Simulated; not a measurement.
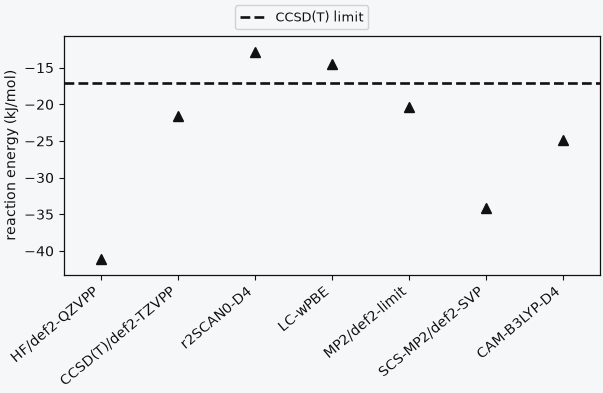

Electronic reaction energy of GeSiH₅Cl (Cl[SiH2][GeH3]) + CHF₃O (OC(F)(F)F) → CH₃F₃GeO (FC(F)(F)[O][GeH3]) + SiH₃Cl ([SiH3]Cl) (SMILES in brackets) at several levels (functionals in def2-TZVPP unless a basis is named), isolated molecules at PBE0-D4 triple-zeta geometries, minima by their frequencies, no zero-point or thermal terms. The line is frozen-core CCSD(T) at the basis limit (MP2 extrapolated from triple and quadruple zeta, plus CCSD(T) less MP2 in a smaller set). No dispersion term is added to LC-wPBE. The distance of CCSD(T)/def2-TZVPP and SCS-MP2/def2-SVP to the limit includes basis error. The limit lies 4.4 kJ/mol from CCSD(T)/def2-TZVPP, so the line itself is uncertain by a part of that.

### Which level comes closest to the line (CCSD(T) limit), and which misses most?

Closest LC-wPBE (−14.6 kJ/mol), against −17.1 kJ/mol; farthest HF/def2-QZVPP (−41.0 kJ/mol).

### What range do the values span, the line included?

From −41.0 kJ/mol (HF/def2-QZVPP) to −12.9 kJ/mol (r2SCAN0-D4).

Known limits of this run: no scalar relativity up to krypton; outer-core shells are correlated without core-valence functions, which makes the correlated values less sure.
